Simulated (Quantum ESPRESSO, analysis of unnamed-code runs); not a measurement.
# Vibrations at O_Si (A centre) in Si (Fd-3m) from displaced atoms (Quantum ESPRESSO)

Aim: the highest vibrational modes at O_Si (A centre) in Si (Fd-3m), charge 0, from forces under small displacements. Model: a cell of 64 host atoms with 1 Si taken out and 1 O put in.

Main program and level: Quantum ESPRESSO 7.5; Quantum ESPRESSO plane-wave DFT, LDA, GBRV 1.5 LDA potentials; relaxation and finite-displacement force constants of a defect supercell.

### 1. Set-up

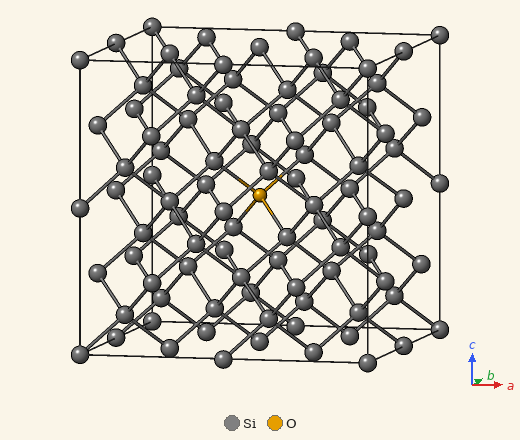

Start, viewed slightly off an axis; silicon grey, oxygen orange. Bonds to atoms that aren't drawn are left out. Some periodic images of atoms are drawn too.

The cell holds 64 atoms: 63 Si and 1 O. Cell: a = 10.801 Å, b = 10.801 Å, c = 10.801 Å, α = 90.0°, β = 90.0°, γ = 90.0°. It derives from Si. Nearest the centre at fractional (0.500, 0.500, 0.500): O57 at 0.01 Å, Si61 at 2.34 Å, Si16 at 2.35 Å, Si23 at 2.35 Å, Si38 at 2.35 Å, Si58 at 3.81 Å, Si12 at 3.82 Å, Si60 at 3.82 Å.

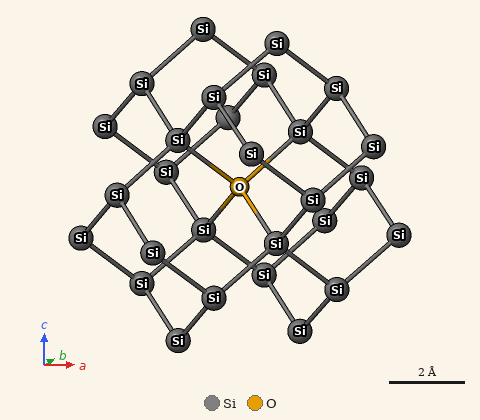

The atoms within 5 Å of the centre.

The host's cell was relaxed beforehand at this level; the supercell's shortest repeat is 10.8 Å, and it is sampled at the zone centre.

### 2. Relaxation

Harmonic modes want a structure without forces; the start is slightly displaced and has no symmetry.

The input, pw.in:

```
&CONTROL
  calculation = 'relax'
  prefix = 'pwscf'
  outdir = './tmp'
  pseudo_dir = './pseudo'
  tprnfor = .true.
  disk_io = 'low'
  nstep = 90
  forc_conv_thr = 0.00047
  etot_conv_thr = 0.0001
/
&SYSTEM
  ibrav = 0
  nat = 64
  ntyp = 2
  ecutwfc = 45
  ecutrho = 360
  nbnd = 137
  occupations = 'smearing'
  smearing = 'fd'
  degauss = 0.00073499
  nosym = .true.
/
&ELECTRONS
  conv_thr = 6d-08
  electron_maxstep = 100
  mixing_beta = 0.5
/
&IONS
  ion_dynamics = 'bfgs'
/
ATOMIC_SPECIES
Si    28.0850 si_lda_v1.uspp.F.UPF
O     15.9990 o_lda_v1.2.uspp.F.UPF
CELL_PARAMETERS angstrom
  10.8007774905    0.0000000000    0.0000000000
   0.0000000000   10.8007774905    0.0000000000
   0.0000000000    0.0000000000   10.8007774905
ATOMIC_POSITIONS crystal
Si     0.0000017084    0.0004148945   -0.0003807196
Si    -0.0012368441    0.2493685583    0.2486228123
Si     0.2500835268    0.0018612761    0.2493164290
Si     0.2491382913    0.2506802872    0.0004956407
Si     0.1251463981    0.1237077763    0.1249593754
Si     0.1259656294    0.3731331697    0.3743644683
Si     0.3723596029    0.1232091043    0.3724422188
Si     0.3746735080    0.3732397844    0.1253767289
Si     0.0002176942   -0.0002596076    0.4965047520
Si    -0.0007481307    0.2499326424    0.7501573623
Si     0.2478749644   -0.0006634985    0.7486410436
Si     0.2488766958    0.2514733642    0.4988785048
Si     0.1249548342    0.1262282308    0.6241895022
Si     0.1248448696    0.3751534114    0.8750885794
Si     0.3732986561    0.1251057427    0.8768871189
Si     0.3728513426    0.3761935011    0.6251657575
Si    -0.0008908670    0.5027781563    0.0010586178
Si    -0.0016655591    0.7501034873    0.2508009001
Si     0.2497378215    0.5009484182    0.2499076215
Si     0.2509266660    0.7519978042   -0.0009383522
Si     0.1252821166    0.6243565636    0.1251767490
Si     0.1233512374    0.8741954724    0.3747275252
Si     0.3762481933    0.6265904716    0.3731618993
Si     0.3738964095    0.8758984123    0.1222329495
Si    -0.0006432452    0.4998648890    0.5017457285
Si     0.0009574365    0.7495455696    0.7494881259
Si     0.2496525314    0.5021158607    0.7494055637
Si     0.2495782520    0.7504896718    0.4998322753
Si     0.1247260139    0.6234527959    0.6249839991
Si     0.1243839593    0.8766195053    0.8759070021
Si     0.3749664696    0.6259282402    0.8745279929
Si     0.3764611814    0.8749925012    0.6258101949
Si     0.4982072218    0.0004814654   -0.0023445592
Si     0.4971733577    0.2495771459    0.2487501905
Si     0.7502278347    0.0031174931    0.2488449121
Si     0.7491334741    0.2502852627    0.0006846914
Si     0.6247550092    0.1247140062    0.1259755728
Si     0.6257220420    0.3735644425    0.3748900339
Si     0.8750490060    0.1235355435    0.3753608617
Si     0.8738084796    0.3763499955    0.1252676834
Si     0.5001240279   -0.0008208136    0.4998352760
Si     0.4972255521    0.2484287139    0.7505039079
Si     0.7470438697    0.0011757605    0.7475750406
Si     0.7510509500    0.2488257831    0.5010818542
Si     0.6251818636    0.1228656607    0.6267348039
Si     0.6270022269    0.3749086109    0.8746195881
Si     0.8747779785    0.1236457193    0.8765257051
Si     0.8742460377    0.3749289073    0.6238982788
Si     0.4991305166    0.4982255095    0.0017458039
Si     0.4997860049    0.7513414612    0.2500185051
Si     0.7490356201    0.4995463031    0.2492219573
Si     0.7500110535    0.7494788336   -0.0004165280
Si     0.6230854508    0.6238794613    0.1272971368
Si     0.6240677988    0.8735360862    0.3754684751
Si     0.8769544040    0.6229806672    0.3747104072
Si     0.8741222124    0.8725543157    0.1260206581
O      0.4999674413    0.5000992176    0.4989551982
Si     0.5006315992    0.7492510298    0.7498015376
Si     0.7484608597    0.4983110900    0.7518547718
Si     0.7492957386    0.7504050824    0.4999530722
Si     0.6243873424    0.6242945494    0.6258750517
Si     0.6245807696    0.8747896767    0.8750308611
Si     0.8766339217    0.6259450861    0.8755313510
Si     0.8742173183    0.8730807372    0.6263186966
K_POINTS gamma
```

The run is started by

```bash
> OMP_NUM_THREADS=1 mpirun -n 4 pw.x -in pw.in > pw.out
```

Output:

```text
[shortened: banners, details of potentials and solvers, and blank lines are left out]
     gamma-point specific algorithms are used
     bravais-lattice index     =            0
     lattice parameter (alat)  =      20.4105  a.u.
     unit-cell volume          =    8502.7940 (a.u.)^3
     number of atoms/cell      =           64
     number of atomic types    =            2
     number of electrons       =       258.00
     number of Kohn-Sham states=          137
     kinetic-energy cutoff     =      45.0000  Ry
     charge density cutoff     =     360.0000  Ry
     scf convergence threshold =      6.0E-08
     mixing beta               =       0.5000
     number of iterations used =            8  plain     mixing
     energy convergence thresh.=      1.0E-04
     force convergence thresh. =      4.7E-04
     Exchange-correlation= SLA  PZ   NOGX NOGC
                           (   1   1   0   0   0   0   0)
     nstep                     =           90
     crystal axes: (cart. coord. in units of alat)
               a(1) = (   1.000000   0.000000   0.000000 )
               a(2) = (   0.000000   1.000000   0.000000 )
               a(3) = (   0.000000   0.000000   1.000000 )
     PseudoPot. # 1 for Si read from file:
     si_lda_v1.uspp.F.UPF
     Pseudo is Ultrasoft + core correction, Zval =  4.0
[...]
PseudoPot. # 2 for O  read from file:
     o_lda_v1.2.uspp.F.UPF
     Pseudo is Ultrasoft + core correction, Zval =  6.0
[...]
atomic species   valence    mass     pseudopotential
     Si                4.00    28.08500     Si( 1.00)
     O                 6.00    15.99900     O ( 1.00)
     No symmetry found
     site n.     atom                  positions (alat units)
         1        Si     tau(   1) = (   0.0000017   0.0004149  -0.0003807  )
         2        Si     tau(   2) = (  -0.0012368   0.2493686   0.2486228  )
         3        Si     tau(   3) = (   0.2500835   0.0018613   0.2493164  )
         4        Si     tau(   4) = (   0.2491383   0.2506803   0.0004956  )
[...]
number of k points=     1  Fermi-Dirac smearing, width (Ry)=  0.0007
                       cart. coord. in units 2pi/alat
        k(    1) = (   0.0000000   0.0000000   0.0000000), wk =   2.0000000
     Dense  grid:   490422 G-vectors     FFT dimensions: ( 125, 125, 125)
     Smooth grid:   173486 G-vectors     FFT dimensions: (  90,  90,  90)
     starting charge     257.9620, renormalised to     258.0000
     Self-consistent Calculation
     iteration #  1     ecut=    45.00 Ry     beta= 0.50
     total energy              =    -638.20845269 Ry
     estimated scf accuracy    <       2.36062924 Ry
     iteration #  2     ecut=    45.00 Ry     beta= 0.50
     total energy              =    -637.95536643 Ry
     estimated scf accuracy    <       1.45113706 Ry
     iteration #  3     ecut=    45.00 Ry     beta= 0.50
     total energy              =    -638.19494369 Ry
     estimated scf accuracy    <       1.28411659 Ry
[...]
estimated scf accuracy    <       0.00018884 Ry
     iteration #  9     ecut=    45.00 Ry     beta= 0.50
     total energy              =    -638.34244689 Ry
     estimated scf accuracy    <       0.00004266 Ry
     iteration # 10     ecut=    45.00 Ry     beta= 0.50
     total energy              =    -638.34245670 Ry
     estimated scf accuracy    <       0.00000371 Ry
[... 626 further cycles ...]
     iteration #  9     ecut=    45.00 Ry     beta= 0.50
     End of self-consistent calculation
          k = 0.0000 0.0000 0.0000 ( 21694 PWs)   bands (ev):
   -13.9597  -5.8985  -4.9339  -4.8741  -4.8549  -4.8483  -4.8276  -4.6434
    -4.3467  -3.9138  -3.8965  -3.8881  -3.8856  -3.8827  -3.8621  -3.8608
    -3.8388  -3.8361  -3.8137  -3.6754  -3.6409  -3.5769  -3.5234  -2.7821
    -2.7433  -1.7657  -1.7616  -1.7316  -1.7150  -1.7122  -1.6793  -1.6172
[...]
7.0907
     the Fermi energy is     6.3607 ev
!    total energy              =    -638.46457062 Ry
     estimated scf accuracy    <          1.2E-10 Ry
     smearing contrib. (-TS)   =      -0.00000000 Ry
     internal energy E=F+TS    =    -638.46457062 Ry
     The total energy is F=E-TS. E is the sum of the following terms:
     one-electron contribution =     131.46557672 Ry
     hartree contribution      =      53.70199646 Ry
     xc contribution           =    -279.40305456 Ry
     ewald contribution        =    -544.22908925 Ry
     convergence has been achieved in   9 iterations
     Forces acting on atoms (cartesian axes, Ry/au):
     atom    1 type  1   force =     0.00007945    0.00026648    0.00023158
     atom    2 type  1   force =     0.00005096   -0.00002591   -0.00017422
     atom    3 type  1   force =     0.00010841    0.00011191   -0.00016290
     atom    4 type  1   force =    -0.00008675   -0.00020333    0.00023751
[...]
Total force =     0.002182     Total SCF correction =     0.000018
     Energy error            =      1.0E-05 Ry
     Gradient error          =      5.0E-04 Ry/Bohr
     number of scf cycles    =  66
     number of bfgs steps    =  65
     energy             old  =    -638.4645602955 Ry
     energy             new  =    -638.4645706167 Ry
     CASE: energy            _new < energy            _old
     new trust radius        =       0.0046851567 bohr
     new conv_thr            =       0.0000000006 Ry
ATOMIC_POSITIONS (crystal)
Si              -0.0011855940       -0.0003215485       -0.0000782460
Si              -0.0026043946        0.2497886441        0.2497653436
Si               0.2501244071        0.0018414173        0.2505288712
Si               0.2501529479        0.2506405357        0.0016971824
[...]
Self-consistent Calculation
     iteration #  1     ecut=    45.00 Ry     beta= 0.50
     total energy              =    -638.46457751 Ry
     estimated scf accuracy    <       0.00000552 Ry
     iteration #  2     ecut=    45.00 Ry     beta= 0.50
     total energy              =    -638.46457735 Ry
     estimated scf accuracy    <       0.00000464 Ry
     iteration #  3     ecut=    45.00 Ry     beta= 0.50
     total energy              =    -638.46457816 Ry
     estimated scf accuracy    <       0.00000212 Ry
[...]
estimated scf accuracy    <       0.00000002 Ry
     iteration #  7     ecut=    45.00 Ry     beta= 0.50
     total energy              =    -638.46457838 Ry
     estimated scf accuracy    <          3.3E-09 Ry
     iteration #  8     ecut=    45.00 Ry     beta= 0.50
     total energy              =    -638.46457838 Ry
     estimated scf accuracy    <          1.2E-09 Ry
     iteration #  9     ecut=    45.00 Ry     beta= 0.50
     End of self-consistent calculation
          k = 0.0000 0.0000 0.0000 ( 21694 PWs)   bands (ev):
   -13.9596  -5.8983  -4.9339  -4.8741  -4.8545  -4.8482  -4.8271  -4.6437
    -4.3470  -3.9139  -3.8963  -3.8879  -3.8852  -3.8824  -3.8615  -3.8611
    -3.8383  -3.8358  -3.8138  -3.6751  -3.6405  -3.5769  -3.5233  -2.7825
    -2.7436  -1.7657  -1.7615  -1.7315  -1.7148  -1.7119  -1.6792  -1.6174
[...]
7.0909
     the Fermi energy is     6.3608 ev
!    total energy              =    -638.46457838 Ry
     estimated scf accuracy    <          7.9E-11 Ry
     smearing contrib. (-TS)   =      -0.00000000 Ry
     internal energy E=F+TS    =    -638.46457838 Ry
     The total energy is F=E-TS. E is the sum of the following terms:
     one-electron contribution =     131.46366193 Ry
     hartree contribution      =      53.70335242 Ry
     xc contribution           =    -279.40220700 Ry
     ewald contribution        =    -544.22938572 Ry
     convergence has been achieved in   9 iterations
     Forces acting on atoms (cartesian axes, Ry/au):
     atom    1 type  1   force =     0.00020778    0.00020103    0.00005638
     atom    2 type  1   force =    -0.00001861   -0.00011082   -0.00020166
     atom    3 type  1   force =     0.00010337    0.00008781   -0.00011712
     atom    4 type  1   force =    -0.00009649   -0.00013040    0.00019214
[...]
Total force =     0.001812     Total SCF correction =     0.000015
     Energy error            =      7.8E-06 Ry
     Gradient error          =      4.5E-04 Ry/Bohr
     bfgs converged in  67 scf cycles and  66 bfgs steps
     (criteria: energy <  1.0E-04 Ry, force <  4.7E-04 Ry/Bohr)
     End of BFGS Geometry Optimization
     Final energy             =    -638.4645783760 Ry
Begin final coordinates
ATOMIC_POSITIONS (crystal)
Si              -0.0011855940       -0.0003215485       -0.0000782460
Si              -0.0026043946        0.2497886441        0.2497653436
Si               0.2501244071        0.0018414173        0.2505288712
Si               0.2501529479        0.2506405357        0.0016971824
[...]
End final coordinates
   JOB DONE.
```

It took 53 min on 4 MPI ranks of Arm Neoverse V1, shared host; peak memory 3.5 GiB.

The steps of the relaxation (22 of 67):

| step | energy less that of the first step (eV) |
| --- | --- |
| 0 | 0.0000 |
| 3 | -0.6077 |
| 6 | -0.8877 |
| 9 | -0.9277 |
| 13 | -0.9314 |
| 16 | -0.9349 |
| 19 | -0.9430 |
| 22 | -0.9575 |
| 25 | -0.9947 |
| 28 | -1.0756 |
| 31 | -1.1767 |
| 35 | -1.3446 |
| 38 | -1.3922 |
| 41 | -1.4885 |
| 44 | -1.5870 |
| 47 | -1.6320 |
| 50 | -1.6466 |
| 53 | -1.6557 |
| 57 | -1.6594 |
| 60 | -1.6604 |
| 63 | -1.6611 |
| 66 | -1.6615 |

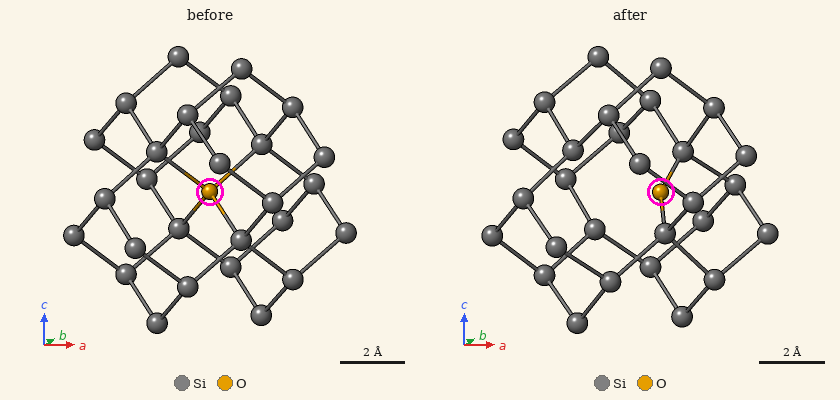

Before and after: the atoms that start within 5 Å of the centre. O57, which moves most, is ringed if it is among them.

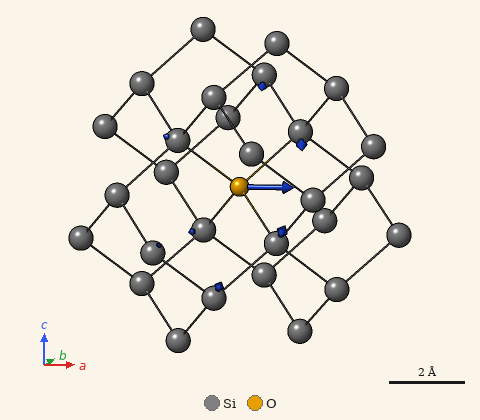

Displacements in the relaxation near the centre, exaggerated; the longest in the cell stands for 0.98 Å.

The atoms that moved most (Å):

| atom | dx | dy | dz | length |
| --- | --- | --- | --- | --- |
| O57 | 0.981 | -0.004 | 0.011 | 0.981 |
| Si38 | 0.056 | 0.213 | 0.197 | 0.296 |
| Si61 | 0.070 | -0.193 | -0.210 | 0.294 |
| Si34 | 0.044 | 0.152 | 0.163 | 0.227 |
| Si58 | 0.007 | -0.143 | -0.148 | 0.206 |
| Si23 | -0.141 | 0.028 | -0.026 | 0.146 |
| Si16 | -0.103 | -0.061 | 0.044 | 0.128 |
| Si62 | -0.052 | -0.066 | -0.068 | 0.108 |

First to last step the energy falls by 1.662 eV; the largest move, 0.98 Å, is that of O57.

### 3. Displaced atoms

Forces at +u and −u give one row of force constants by a central difference; the threshold is tighter, since small differences of forces are read.

8 atoms, the light atom and those nearest to it (Si16, Si23, Si38, Si44, Si51, O57, Si59 and Si61) are moved by ±0.015 Å along x, y and z, one at a time: 48 runs. The first:

The input, pw.in:

```
&CONTROL
  calculation = 'scf'
  prefix = 'pwscf'
  outdir = './tmp'
  pseudo_dir = './pseudo'
  tprnfor = .true.
  disk_io = 'low'
/
&SYSTEM
  ibrav = 0
  nat = 64
  ntyp = 2
  ecutwfc = 45
  ecutrho = 360
  nbnd = 137
  occupations = 'smearing'
  smearing = 'fd'
  degauss = 0.00073499
  nosym = .true.
/
&ELECTRONS
  conv_thr = 1d-09
  electron_maxstep = 100
  mixing_beta = 0.5
  startingpot = 'file'
  startingwfc = 'file'
/
ATOMIC_SPECIES
Si    28.0850 si_lda_v1.uspp.F.UPF
O     15.9990 o_lda_v1.2.uspp.F.UPF
CELL_PARAMETERS angstrom
  10.8007774905    0.0000000000    0.0000000000
   0.0000000000   10.8007774905    0.0000000000
   0.0000000000    0.0000000000   10.8007774905
ATOMIC_POSITIONS crystal
Si    -0.0011855940   -0.0003215485   -0.0000782460
Si    -0.0026043946    0.2497886441    0.2497653436
[... 13 atom lines left out ...]
Si     0.3646692154    0.3705542190    0.6292851348
[... 6 atom lines left out ...]
Si     0.3632345439    0.6291801392    0.3707151908
[... 14 atom lines left out ...]
Si     0.6308805037    0.3932895631    0.3931742508
[... 18 atom lines left out ...]
O      0.5907623263    0.4996932499    0.4999808098
Si     0.5012579677    0.7360003858    0.7361147143
[... 2 atom lines left out ...]
Si     0.6308363583    0.6064470523    0.6064030557
[... 2 atom lines left out ...]
Si     0.8713056255    0.8743971397    0.6259383252
K_POINTS gamma
```

Output:

```text
[shortened: banners, details of potentials and solvers, and blank lines are left out]
[banner, memory and clock lines left out]
     gamma-point specific algorithms are used
     bravais-lattice index     =            0
     lattice parameter (alat)  =      20.4105  a.u.
     unit-cell volume          =    8502.7940 (a.u.)^3
     number of atoms/cell      =           64
     number of atomic types    =            2
     number of electrons       =       258.00
     number of Kohn-Sham states=          137
     kinetic-energy cutoff     =      45.0000  Ry
     charge density cutoff     =     360.0000  Ry
     scf convergence threshold =      1.0E-09
     mixing beta               =       0.5000
     number of iterations used =            8  plain     mixing
     Exchange-correlation= SLA  PZ   NOGX NOGC
                           (   1   1   0   0   0   0   0)
     crystal axes: (cart. coord. in units of alat)
               a(1) = (   1.000000   0.000000   0.000000 )
[...]
The initial density is read from file :
     ./tmp/pwscf.save/charge-density
     Self-consistent Calculation
     iteration #  1     ecut=    45.00 Ry     beta= 0.50
     total energy              =    -638.46318903 Ry
     estimated scf accuracy    <       0.00341449 Ry
     iteration #  2     ecut=    45.00 Ry     beta= 0.50
[...]
total energy              =    -638.46448503 Ry
     estimated scf accuracy    <          3.5E-09 Ry
     iteration # 12     ecut=    45.00 Ry     beta= 0.50
[...]
k = 0.0000 0.0000 0.0000 ( 21694 PWs)   bands (ev):
   -13.9623  -5.8978  -4.9341  -4.8741  -4.8541  -4.8464  -4.8272  -4.6435
[...]
the Fermi energy is     6.3602 ev
!    total energy              =    -638.46448503 Ry
     estimated scf accuracy    <          6.6E-10 Ry
[...]
convergence has been achieved in  12 iterations
     Forces acting on atoms (cartesian axes, Ry/au):
     atom    1 type  1   force =     0.00019735    0.00024362    0.00001408
[...]
Total force =     0.009105     Total SCF correction =     0.000049
```

The job ended after 55 s (4 MPI ranks; peak memory 2.7 GiB; 3.6 min of CPU time).

Force on O57 when it is itself moved (eV/Å):

| move | Fx | Fy | Fz |
| --- | --- | --- | --- |
| −x | 0.0600 | 0.0025 | -0.0046 |
| +x | -0.0526 | 0.0022 | -0.0045 |
| −y | -0.0003 | 0.2604 | 0.2306 |
| +y | -0.0006 | -0.2558 | -0.2398 |
| −z | -0.0005 | 0.2376 | 0.2537 |
| +z | -0.0004 | -0.2328 | -0.2627 |

The 48 runs took 43 min together.

### 4. The modes

The force constants among the moved atoms are symmetrised, corrected on the diagonal by the sum over all atoms, weighted by the masses and diagonalised.

Frequencies (cm⁻¹): 131, 138, 167, 173, 178, 219, 254, 270, 337, 354, 356, 363, 365, 367, 370, 373, 375, 378, 382, 425, 459, 480, 526, 842.

The highest, neighbours within 1.3 cm⁻¹ together:

| mode (cm⁻¹) | modes | mostly on | share |
| --- | --- | --- | --- |
| 842 | 1 | O57 | 0.78 |
| 526 | 1 | 2 Si atoms | 0.89 |
| 480 | 1 | 3 Si atoms | 0.99 |
| 459 | 1 | 2 Si atoms | 0.97 |
| 425 | 1 | 3 Si atoms | 0.98 |
| 382 | 1 | 2 Si atoms | 1.00 |
| 378 | 1 | 6 Si atoms | 0.99 |
| 375 | 1 | 5 Si atoms | 0.96 |

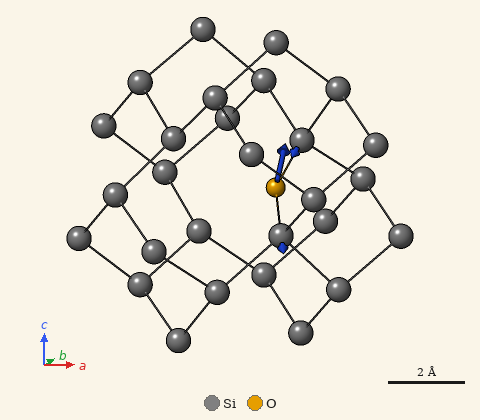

Displacements in the mode at 842 cm⁻¹; arrows are exaggerated.

With one mass changed (modes that lie mostly on that atom and can be followed):

| atom | new mass (u) | mode (cm⁻¹) | with the new mass (cm⁻¹) | old over new |
| --- | --- | --- | --- | --- |
| O57 | 17.999 | 842 | 805 | 1.046 |
| O57 | 17.999 | 138 | 134 | 1.024 |
| O57 | 17.999 | 131 | 126 | 1.043 |

### 5. Summary of results

| Property | Result |
| --- | --- |
| atoms displaced | 8 |
| highest modes | 842, 526, 480, 459 cm⁻¹ |
| highest mode lies on | O57, share 0.78 |

**Reading.** The highest mode lies at 842 cm⁻¹, with a share of 0.78 on O57. In the relaxed cell the nearest neighbours of O57 are Si61 at 1.68 Å, Si38 at 1.69 Å and Si16 at 3.15 Å. A mass of 18.00 u on O57 moves the 842 cm⁻¹ mode to 805 cm⁻¹, a ratio of 1.046 against 1.061 for the atom alone on a fixed wall. The host's spectrum isn't part of this session; modes inside it are discrete here only because the other atoms are held. The runs told in this session's steps took 1.6 h of wall time together, on 4 MPI ranks. Limits: harmonic modes at zero temperature, one cell at the zone centre, and LDA's own bond lengths, which move frequencies by a few per cent; hydrogen in a bridge or a short hydrogen bond is strongly anharmonic, and modes on the outer displaced atoms depend on the cut.

[Logs are printed without paths, hosts, clocks, repeated set-up lines and the standing remarks that a program may print on its own settings, such as how far it seeks lower states.]

[Hosts, paths, dates, database ids (printed as entryN), source tags and the programs' standing remarks are cut or masked in the printed files.]
